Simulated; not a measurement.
Run report: YCo, geometry relaxation

The run: geometry relaxation of YCo (Fm-3m, 2 atoms in the cell). Method and program: DFT PBE, scalar-relativistic, plane waves, PAW, no spin polarisation.

The structure was made by swapping elements on the sites of another compound; it need not be a known phase. It belongs to a series of runs on one base structure; here: rock salt type (Fm-3m, No. 225).

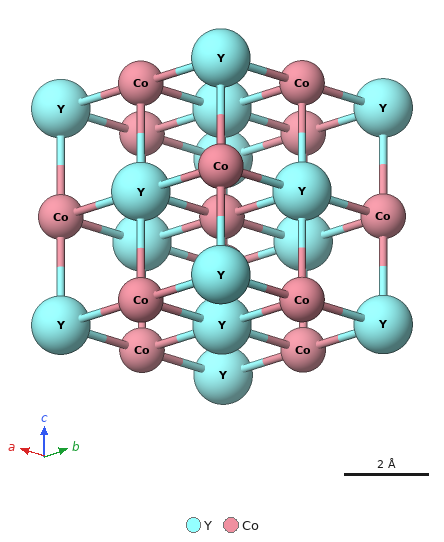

**Figure 1.** The structure as given in the input (ball-and-stick view of the cell 4 times as large as that of the calculation, set on its symmetry axes, seen at an oblique angle). Near neighbours in the crystal (not all of them lie inside the picture): Y has 6 Co at 2.74 Å; Co has 6 Y at 2.74 Å.

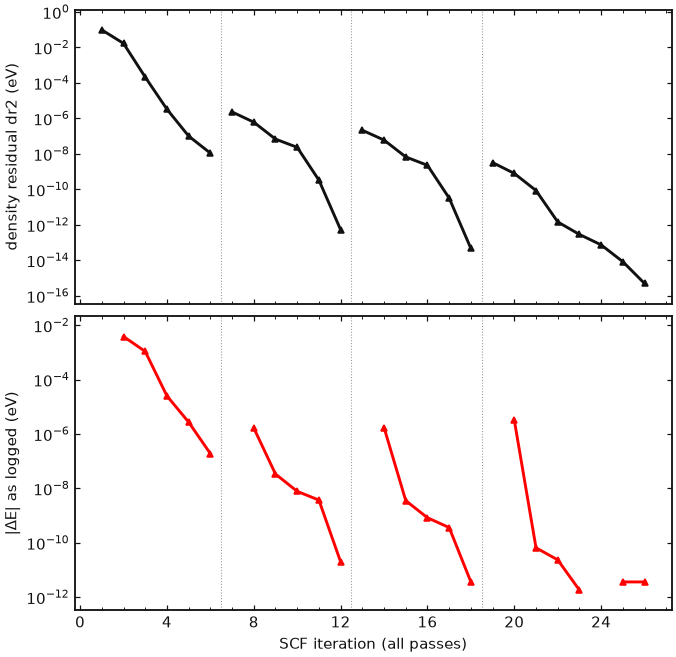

**Figure 2.** Convergence of the self-consistent field: density residual dr2 and size of the energy change against the SCF iteration. The dotted lines part the SCF passes of the relaxation: geometry steps, rejected trials and re-solves on a re-selected basis. The passes take 6, 6, 6 and 8 iterations.

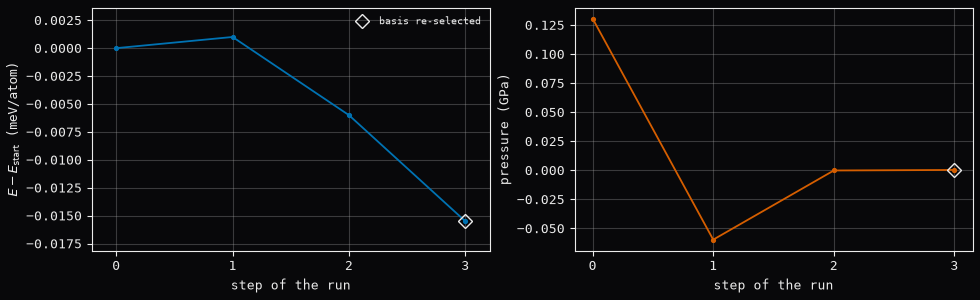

**Figure 3.** Progress of the relaxation, step by step (the first geometry is step 0 here and step 1 in the log). No atom moves by more than 0.005 Å relative to the cell. Over 2 geometry steps the energy falls by next to nothing (0.0 meV per atom). All forces vanish by symmetry, so only the cell relaxes. Pressure: 0.13 GPa at the start and 0.00 GPa at the end. A last SCF at the same geometry on a re-selected plane-wave basis shifts the energy by next to nothing (0.0 meV per atom).

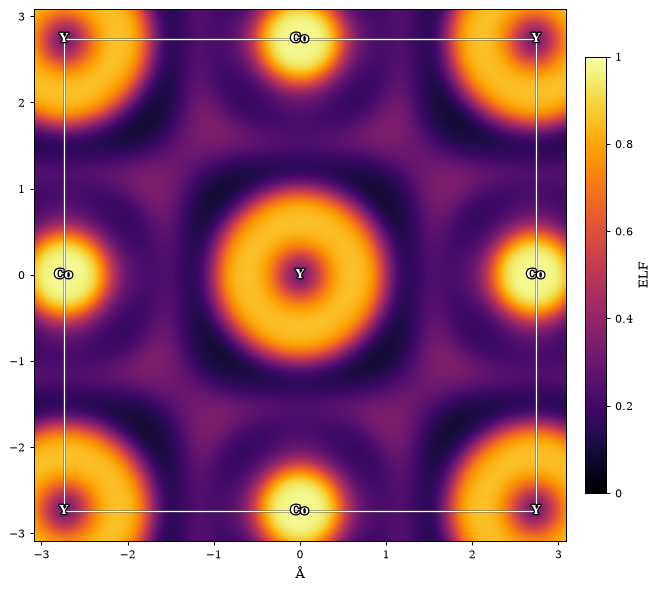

**Figure 4.** ELF on the (010) plane of the conventional cell. The section cuts through Y and Co sites. Y–Co (2.74 Å): the ELF is about 0.20 at the midpoint. The strong features right at Y and Co lie inside the PAW spheres (semicore, d or f shells) and say nothing about bonding. The fields are those of the smooth PAW valence density.

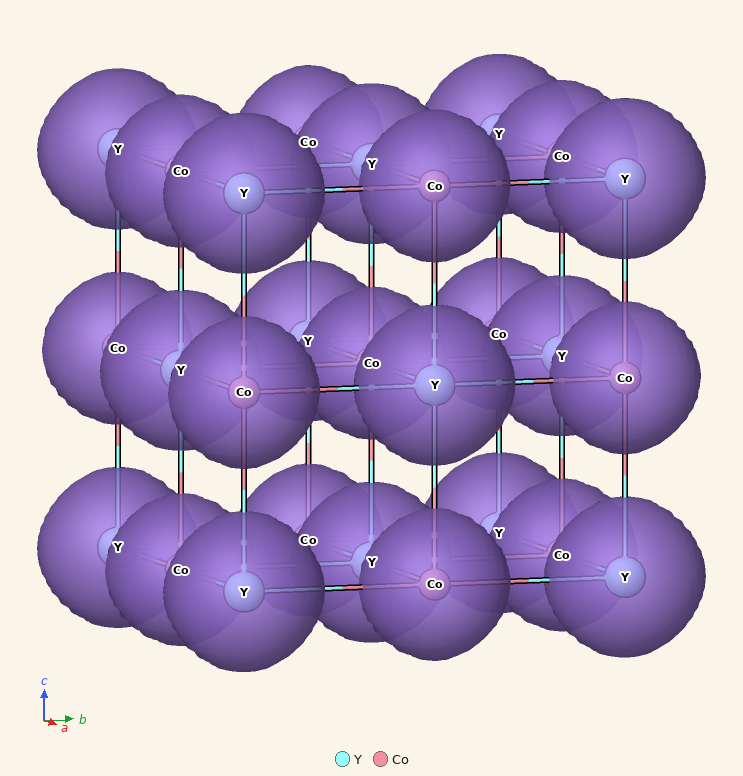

**Figure 5.** Isosurface of the valence electron density at 0.4 e/Å³ (purple), seen slightly off an axis. Sticks mark near contacts. The outline is the cell set on symmetry axes. At this value the density breaks into separate islands; it holds about 80 % of the electrons treated as valence (semicore included). It is pinched off along the Y–Co (2.74 Å) contacts. On the grid the lowest density along these lines, outside the cores, is 0.24 e/Å³ (Y–Co, 2.74 Å).

The input and output of the run follow.

### Input file
```yaml
crystal:
  lattice:
    - [0.0, 2.7381681594, 2.7381681594]
    - [2.7381681594, 0.0, 2.7381681594]
    - [2.7381681594, 2.7381681594, 0.0]
  atoms:
    - { symbol: "Y", position: [0.0, 0.0, 0.0] }
    - { symbol: Co, position: [0.5, 0.5, 0.5] }
basis:
  ecutwfc: 420
kpoints:
  mp_grid: { grid: [12, 12, 12] }
hamiltonian:
  xc: pbe
scf:
  occupations: { method: gaussian, width: 0.01 }
output:
  forces: true
  stress: true
  eigenvalues: true
  write_density: true
  write_potential: true
  elf: true
  volumetric_format: npy
relax:
  adjacent_minimum: "off"
  f_tol: 0.01
  max_steps: 80
  cell: { stress_tol: 0.05 }
```

Run as:
```bash
dft run input.yaml --threads 1 --pin off --max-ram 2560MiB --backend cpu --events-out ev --progress --plain --runs-dir out
```

### Output
```
Engine: dft, x86_64-unknown-linux-gnu
Pseudopotentials: kind: paw
Pseudopotential: Y, paw, valence charge 11, recommended cutoff 420 eV (normal), Y.paw
Pseudopotential: Co, paw, valence charge 17, recommended cutoff 420 eV (normal), Co.paw
Functional definition: PBE
  parameter kappa = 0.804
  parameter beta = 0.06672455060314922
  exchange = pbe_x(kappa = kappa, mu = beta*pi^2/3)
  correlation = pbe_c(beta = beta)
Crystal: 2 atoms, lattice volume = 41.059 Å³
Basis set: ecut = 420 eV, 821 PW (Γ), exchange–correlation on 54×54×54 points (8 copies of the dense FFT grid, shifted against one another)
Bands: 18, of which v1, the nominal top of the filled ones, is band 14 counted from 1 (13 counted from 0)
Symmetry: 48 space group operations
Space group: Fm-3m (ITA 225), of the structure as read, at distance tolerance 3.4e-5 Å
k-points: 72 of 1728
Non-local potential: Y, projectors of the file, l = 0: 3, l = 1: 2, l = 2: 2, l = 3: 1
Non-local potential: Co, projectors of the file, l = 0: 3, l = 1: 2, l = 2: 3, l = 3: 1
PAW form: soft (Blöchl's): semilocal exchange-correlation on the pseudo side does not see the compensation charge
PAW one-centre angular grid: Y, 590 points (default); XC on 64 Gauss nodes
PAW one-centre angular grid: Co, 590 points (default); XC on 64 Gauss nodes
Initial density: superposition of atomic densities (neutral atoms: chi_scale 0, normalization atom), corrected by the library's trained network
Initial wavefunctions: pseudopotential atomic-orbital guess
Functional: x = pbe(κ = 0.804, μ = 0.2195149727645171), c = pbe(β = 0.06672455060314922)
SCF iter   1: F=—  HF=-8974.329439 eV  |F-HF|=—  |Δ(HF+E_count)|=         —  Δρ=1.60e-2  dr2=9.80e-2  ethr=1.77e-3  ⟨swp⟩=5.0  Hψ=5689  notcnv=0
preconditioner: auto → none  [insulator: Δε(μ)=0.022 eV  Ē_g=10.510 eV  σ=0.010 eV  W_gap=0.88  n_scr=14 (ndim 8)  ℏωp=24.6 eV  f_vac=0.000  D(μ)=0.92/eV (n_scr^D=8)  ε∞_Penn≈6.5]
SCF iter   2: F=—  HF=-8974.325541 eV  |F-HF|=—  |Δ(HF+E_count)|=   3.90e-3  Δρ=6.29e-3  dr2=1.70e-2  ethr=3.50e-4  ⟨swp⟩=1.0  Hψ=1872  notcnv=0
SCF iter   3: F=—  HF=-8974.324443 eV  |F-HF|=—  |Δ(HF+E_count)|=   1.10e-3  Δρ=9.14e-4  dr2=2.14e-4  ethr=6.05e-5  ⟨swp⟩=2.0  Hψ=1535  notcnv=0
SCF iter   4: F=—  HF=-8974.324468 eV  |F-HF|=—  |Δ(HF+E_count)|=   2.54e-5  Δρ=1.62e-4  dr2=3.33e-6  ethr=7.66e-7  ⟨swp⟩=2.0  Hψ=1701  notcnv=0
SCF iter   5: F=—  HF=-8974.324471 eV  |F-HF|=—  |Δ(HF+E_count)|=   2.76e-6  Δρ=2.88e-5  dr2=1.02e-7  ethr=1.19e-8  ⟨swp⟩=2.0  Hψ=1953  notcnv=0
SCF iter   6: F=-8974.324471 eV  HF=-8974.324471 eV  |F-HF|=7.52e-9  |Δ(HF+E_count)|=   1.92e-7  Δρ=6.88e-6  dr2=1.11e-8  ethr=3.57e-10  ⟨swp⟩=7.8  Hψ=7589  notcnv=0
SCF 1 converged in 6 iterations: F = -8974.324471 eV  dr2 = 1.11e-8
  greatest PAW one-centre occupation: 1.001 electrons in one spin orbital (limit 2), on the Co atom at site 1 (counted from 0), in its partial waves of l = 1
relax step   1: F+E_penalty+E_count = -8974.32447137 eV  Δ(F+E_penalty+E_count) = +0.000e0 eV  max|allowed force component| = 5.911e-28 eV/Å  Δτ_max = 0.0000 Å  P = +0.131 GPa  Ω = 41.059 Å³  (6 SCF iters, dr2 threshold 1.00e-7 eV, accepted)
Crystal: 2 atoms, lattice volume = 41.166 Å³
Initial density: handed on by an earlier stage of this run
Initial wavefunctions: those handed on with the density
iter 1 solved again at ethr=9.27e-9 eV; its pass at ethr=3.10e-3 eV (dr2=2.59e-6 eV) is discarded
SCF iter   1: F=—  HF=-8974.324467 eV  |F-HF|=—  |Δ(HF+E_count)|=         —  Δρ=9.22e-5  dr2=2.33e-6  ethr=9.27e-9  ⟨swp⟩=3.0  Hψ=7906  notcnv=0
preconditioner: auto → none  [insulator: Δε(μ)=0.047 eV  Ē_g=10.493 eV  σ=0.010 eV  W_gap=1.00  n_scr=14 (ndim 8)  ℏωp=24.6 eV  f_vac=0.000  D(μ)=0.01/eV (n_scr^D=0)  ε∞_Penn≈6.5]
SCF iter   2: F=—  HF=-8974.324469 eV  |F-HF|=—  |Δ(HF+E_count)|=   1.68e-6  Δρ=4.38e-5  dr2=6.18e-7  ethr=8.33e-9  ⟨swp⟩=1.0  Hψ=1296  notcnv=0
SCF iter   3: F=—  HF=-8974.324469 eV  |F-HF|=—  |Δ(HF+E_count)|=   3.40e-8  Δρ=1.45e-5  dr2=6.86e-8  ethr=2.21e-9  ⟨swp⟩=1.0  Hψ=1296  notcnv=0
iter 4 did not close the SCF: its close was put off for the readings that it lacked (scf_convergence_deferred on its scf_iter line)
SCF iter   4: F=-8974.324469 eV  HF=-8974.324469 eV  |F-HF|=2.20e-8  |Δ(HF+E_count)|=   7.83e-9  Δρ=9.88e-6  dr2=2.36e-8  ethr=2.45e-10  ⟨swp⟩=2.8  Hψ=2395  notcnv=0
iter 5 did not close the SCF: its close was put off for the readings that it lacked (scf_convergence_deferred on its scf_iter line)
SCF iter   5: F=-8974.324469 eV  HF=-8974.324469 eV  |F-HF|=2.80e-10  |Δ(HF+E_count)|=   3.74e-9  Δρ=1.19e-6  dr2=3.35e-10  ethr=8.43e-11  ⟨swp⟩=2.1  Hψ=1707  notcnv=0
SCF iter   6: F=-8974.324469 eV  HF=-8974.324469 eV  |F-HF|=0.00e0  |Δ(HF+E_count)|=  2.00e-11  Δρ=5.83e-8  dr2=5.37e-13  ethr=1.20e-12  ⟨swp⟩=4.3  Hψ=5937  notcnv=0
SCF 2 converged in 6 iterations: F = -8974.324469 eV  dr2 = 5.37e-13
relax step   2: F+E_penalty+E_count = -8974.32446904 eV  Δ(F+E_penalty+E_count) = +2.338e-6 eV  max|allowed force component| = 2.603e-29 eV/Å  Δτ_max = 0.0000 Å  P = -0.060 GPa  Ω = 41.166 Å³  energy of the carried Pulay correction = -2.582e-5 eV  (6 SCF iters, accepted)
Crystal: 2 atoms, lattice volume = 41.132 Å³
iter 1 solved again at ethr=8.82e-10 eV; its pass at ethr=3.10e-3 eV (dr2=2.47e-7 eV) is discarded
SCF iter   1: F=—  HF=-8974.324482 eV  |F-HF|=—  |Δ(HF+E_count)|=         —  Δρ=2.83e-5  dr2=2.16e-7  ethr=8.82e-10  ⟨swp⟩=3.0  Hψ=7907  notcnv=0
preconditioner: auto → none  [insulator: Δε(μ)=0.046 eV  Ē_g=10.495 eV  σ=0.010 eV  W_gap=1.00  n_scr=14 (ndim 8)  ℏωp=24.6 eV  f_vac=0.000  D(μ)=0.01/eV (n_scr^D=0)  ε∞_Penn≈6.5]
SCF iter   2: F=—  HF=-8974.324483 eV  |F-HF|=—  |Δ(HF+E_count)|=   1.75e-6  Δρ=1.40e-5  dr2=6.06e-8  ethr=7.72e-10  ⟨swp⟩=1.0  Hψ=1296  notcnv=0
iter 3 did not close the SCF: its close was put off for the readings that it lacked (scf_convergence_deferred on its scf_iter line)
SCF iter   3: F=-8974.324483 eV  HF=-8974.324483 eV  |F-HF|=2.56e-9  |Δ(HF+E_count)|=   3.57e-9  Δρ=4.59e-6  dr2=6.80e-9  ethr=2.16e-10  ⟨swp⟩=1.0  Hψ=1296  notcnv=0
iter 4 did not close the SCF: its close was put off for the readings that it lacked (scf_convergence_deferred on its scf_iter line)
SCF iter   4: F=-8974.324483 eV  HF=-8974.324483 eV  |F-HF|=2.12e-9  |Δ(HF+E_count)|=  8.37e-10  Δρ=3.08e-6  dr2=2.29e-9  ethr=2.43e-11  ⟨swp⟩=2.8  Hψ=2379  notcnv=0
iter 5 did not close the SCF: its close was put off for the readings that it lacked (scf_convergence_deferred on its scf_iter line)
SCF iter   5: F=-8974.324483 eV  HF=-8974.324483 eV  |F-HF|=2.55e-11  |Δ(HF+E_count)|=  3.64e-10  Δρ=3.67e-7  dr2=3.25e-11  ethr=8.17e-12  ⟨swp⟩=2.1  Hψ=1694  notcnv=0
SCF iter   6: F=-8974.324483 eV  HF=-8974.324483 eV  |F-HF|=0.00e0  |Δ(HF+E_count)|=  3.64e-12  Δρ=1.78e-8  dr2=4.73e-14  ethr=1.00e-12  ⟨swp⟩=4.0  Hψ=5522  notcnv=0
SCF 3 converged in 6 iterations: F = -8974.324483 eV  dr2 = 4.73e-14
relax step   3: F+E_penalty+E_count = -8974.32448341 eV  Δ(F+E_penalty+E_count) = -1.438e-5 eV  max|allowed force component| = 1.064e-28 eV/Å  Δτ_max = 0.0000 Å  P = -0.000 GPa  Ω = 41.132 Å³  energy of the carried Pulay correction = -1.771e-5 eV  (6 SCF iters, accepted)
Initial wavefunctions: pseudopotential atomic-orbital guess (no wavefunctions were taken with the density)
iter 1 solved again at ethr=1.03e-7 eV; its pass at ethr=3.10e-3 eV (dr2=2.90e-5 eV) is discarded
SCF iter   1: F=—  HF=-8974.324499 eV  |F-HF|=—  |Δ(HF+E_count)|=         —  Δρ=7.00e-6  dr2=3.27e-9  ethr=1.03e-7  ⟨swp⟩=3.0  Hψ=9385  notcnv=0
eigensolver tolerance schedule: the retry pair's looser diagonalisation over-reported the residual by 8865.26 of it (diagonalisation noise at 0.42 of the residual, at the tolerance the schedule requests for it); recorded, not acted on — ethr = c·dr2/N_el stays at c = 1.0e-1
SCF iter   2: F=—  HF=-8974.324502 eV  |F-HF|=—  |Δ(HF+E_count)|=   3.24e-6  Δρ=3.55e-6  dr2=7.98e-10  ethr=1.17e-11  ⟨swp⟩=3.0  Hψ=2742  notcnv=0
SCF iter   3: F=—  HF=-8974.324502 eV  |F-HF|=—  |Δ(HF+E_count)|=  6.55e-11  Δρ=6.28e-7  dr2=8.68e-11  ethr=2.85e-12  ⟨swp⟩=2.7  Hψ=2018  notcnv=0
iter 4 did not close the SCF: its close was put off for the readings that it lacked (scf_convergence_deferred on its scf_iter line)
SCF iter   4: F=-8974.324502 eV  HF=-8974.324502 eV  |F-HF|=1.82e-12  |Δ(HF+E_count)|=  2.36e-11  Δρ=1.11e-7  dr2=1.48e-12  ethr=1.00e-12  ⟨swp⟩=2.0  Hψ=1677  notcnv=0
iter 5 did not close the SCF: its close was put off for the readings that it lacked (scf_convergence_deferred on its scf_iter line)
SCF iter   5: F=-8974.324502 eV  HF=-8974.324502 eV  |F-HF|=1.82e-12  |Δ(HF+E_count)|=  1.82e-12  Δρ=3.00e-8  dr2=2.91e-13  ethr=1.00e-12  ⟨swp⟩=1.0  Hψ=1296  notcnv=0
iter 6 did not close the SCF: its close was put off for the readings that it lacked (scf_convergence_deferred on its scf_iter line)
SCF iter   6: F=-8974.324502 eV  HF=-8974.324502 eV  |F-HF|=3.64e-12  |Δ(HF+E_count)|=    0.00e0  Δρ=1.11e-8  dr2=7.52e-14  ethr=1.00e-12  ⟨swp⟩=1.0  Hψ=1296  notcnv=0
iter 7 did not close the SCF: its close was put off for the readings that it lacked (scf_convergence_deferred on its scf_iter line)
SCF iter   7: F=-8974.324502 eV  HF=-8974.324502 eV  |F-HF|=1.82e-12  |Δ(HF+E_count)|=  3.64e-12  Δρ=3.52e-9  dr2=8.45e-15  ethr=1.00e-12  ⟨swp⟩=1.0  Hψ=1296  notcnv=0
SCF iter   8: F=-8974.324502 eV  HF=-8974.324502 eV  |F-HF|=1.82e-12  |Δ(HF+E_count)|=  3.64e-12  Δρ=9.35e-10  dr2=5.02e-16  ethr=1.00e-12  ⟨swp⟩=2.2  Hψ=3866  notcnv=0
SCF 4 converged in 8 iterations: F = -8974.324502 eV  dr2 = 5.02e-16
relax step   4: F+E_penalty+E_count = -8974.32450249 eV  Δ(F+E_penalty+E_count) = -1.908e-5 eV  max|allowed force component| = 1.163e-28 eV/Å  Δτ_max = 0.0000 Å  P = +0.000 GPa  Ω = 41.132 Å³  stress off target by 3.00e-4 GPa  SCF on the basis re-selected at this cell (its energy is not comparable with the rows above)  (8 SCF iters)
basis re-selected at this cell: Δ(F+E_penalty+E_count) = -1.908e-5 eV, ΔP = +0.000 GPa vs the last step (what re-selecting the basis moved, of the pressure what is left beyond the Pulay correction that the steps carried, after the strain that the cell walked since its last selection, with what the two solves' SCF thresholds leave and, on support functions, any second-order correction that the steps lacked; it is no measure of the basis error at this ecutwfc). This SCF's stress stands 3.00e-4 GPa from its target on what of the cell is left free (relax.cell.stress_tol is 5.00e-2 GPa) and its largest allowed force component is 1.16e-28 eV/Å (relax.f_tol is 1.00e-2 eV/Å): within both
SCF converged after 8 iterations
Free energy (F): -8974.324502 eV
Harris-Foulkes:  -8974.324502 eV  (|F-HF|=1.82e-12)
Internal energy: -8974.324502 eV  (E = F + TS)
E sigma→0 (E₀):  -8974.324502 eV
Entropy (-TS):   -0.000001 eV (-0.000 meV/atom)
Fermi energy:    11.744099 eV
--- Per-component energies (eV) ---
  E_band       = -424.857832
  E_kinetic    = 767.276289
  E_local      = -4392.608984  (includes V_loc(G=0)·N_el)
  E_nonlocal   = 512.615418
  E_hartree    = 1825.346927
  E_xc         = -332.228434
  E_vxc        = -404.068036  (∫ρ·V_xc dr)
  E_paw        = -4349.292233  (= ΣΔE_a)
  E_vpaw       = -558.766461  (= ΣTr[D̂ρ^β])
  E_aug_tail   = 0.000086  (compensation charges beyond the density's cutoff)
  E_ewald      = -3005.433570
  E_smearing   = -0.000001  (= −TS)
  E_closure    = -0.000000  (closes the sum)
  Σ components = -8974.324502   (vs F -8974.324502, Δ=0.00e0)
--- Forces (eV/Å), atoms counted from 1 ---
  atom   1  Y     -0.00000000     0.00000000     0.00000000
  atom   2  Co     0.00000000    -0.00000000    -0.00000000
  max |Σ_I F_I| component: 2.30e-28 eV/Å
--- Stress (GPa, compression-positive) ---
        0.000300      -0.000000       0.000000
        0.000000       0.000300       0.000000
        0.000000       0.000000       0.000300
  P = ⅓ Tr σ = 0.0003 GPa (0.003 kbar)
--- Band table (eV; the first three rows and the last of 72) ---
  k-point 0: bands = ["-81.7919", "-45.1424", "-45.1424", "-45.1424", "-29.7892", "-9.7210", "-9.7210", "-9.7210", "6.4942", "10.4027", "10.4027", "10.4952", "10.4952", "10.4952", "15.6507", "15.6507", "15.6507", "17.3578"]
  k-point 1: bands = ["-81.7918", "-45.1425", "-45.1424", "-45.1424", "-29.7872", "-9.7436", "-9.7248", "-9.7248", "6.6368", "10.4499", "10.4499", "10.4838", "10.5474", "10.5474", "15.3949", "15.6135", "15.6135", "16.9972"]
  k-point 2: bands = ["-81.7918", "-45.1429", "-45.1425", "-45.1425", "-29.7819", "-9.8047", "-9.7353", "-9.7353", "7.0499", "10.4595", "10.5874", "10.5874", "10.6952", "10.6952", "14.7705", "15.3594", "15.3594", "16.4884"]
  k-point 71: bands = ["-81.7917", "-45.1434", "-45.1434", "-45.1431", "-29.7533", "-9.9199", "-9.9199", "-9.8516", "10.1685", "10.3790", "10.3790", "10.8906", "11.5326", "11.6963", "13.3723", "13.4145", "13.4145", "17.3867"]
--- Relaxed structure (3 steps of the walk, 3 accepted, 1 SCFs on fresh bases) ---
  F+E_penalty+E_count = -8974.32450249 eV   max|allowed force component| = 1.163e-28 eV/Å   (the final SCF, on the basis selected at the relaxed cell)
  cell:  # Å, volume = 41.1324 Å³
    - [-2.038148813158236e-34, 2.7397943944425323, 2.7397943944425323]
    - [2.7397943944425323, 0.0, 2.7397943944425323]
    - [2.7397943944425323, 2.7397943944425323, -2.993531069326159e-34]
  atoms:
    - { symbol: Y, position: [1.1722739633858486e-34, -7.033643780295501e-35, -4.6890958535283676e-35] }
    - { symbol: Co, position: [0.5, 0.5, 0.5] }
```

### Trajectory as extended XYZ (Å, eV, eV/Å), 4 frames, from step=1 to step=4
```
2
Lattice="0.0000 2.7382 2.7382 2.7382 0.0000 2.7382 2.7382 2.7382 0.0000" Properties=species:S:1:pos:R:3:forces:R:3 step=1 energy=-8974.32447 pressure_GPa=0.13
Y     0.0000    0.0000    0.0000    0.0000   0.0000   0.0000
Co    2.7382    2.7382    2.7382    0.0000   0.0000   0.0000
2
Lattice="0.0000 2.7405 2.7405 2.7405 0.0000 2.7405 2.7405 2.7405 0.0000" Properties=species:S:1:pos:R:3:forces:R:3 step=2 energy=-8974.32447 pressure_GPa=-0.06
Y     0.0000    0.0000    0.0000    0.0000   0.0000   0.0000
Co    2.7405    2.7405    2.7405    0.0000   0.0000   0.0000
2
Lattice="0.0000 2.7398 2.7398 2.7398 0.0000 2.7398 2.7398 2.7398 0.0000" Properties=species:S:1:pos:R:3:forces:R:3 step=3 energy=-8974.32448 pressure_GPa=-0.00
Y     0.0000    0.0000    0.0000    0.0000   0.0000   0.0000
Co    2.7398    2.7398    2.7398    0.0000   0.0000   0.0000
2
Lattice="0.0000 2.7398 2.7398 2.7398 0.0000 2.7398 2.7398 2.7398 0.0000" Properties=species:S:1:pos:R:3:forces:R:3 step=4 energy=-8974.32450 pressure_GPa=0.00
Y     0.0000    0.0000    0.0000    0.0000   0.0000   0.0000
Co    2.7398    2.7398    2.7398    0.0000   0.0000   0.0000
```

### Results in brief

- outcome: converged
- space group (tolerance 0.01 Å): Fm-3m (225)
- electrons treated: 28
- free energy: −8974.3245 eV
- Fermi energy: 11.744 eV
- gap on the k-point mesh: 0.05 eV
- pressure: 0.00 GPa
- final volume: 41.13 Å³
- largest force (length of the vector) at the end: under 0.001 eV/Å
- final cell: a = 3.875 Å, b = 3.875 Å, c = 3.875 Å, α = 60.00°, β = 60.00°, γ = 60.00°
- hardware: 1 thread of AMD EPYC (Zen 5), 24 GiB of memory available, shared host
- wall time: 4.3 s
- peak memory: 0.43 GiB

### Remarks

The run has no spin polarisation, so a magnetic state may lie lower.
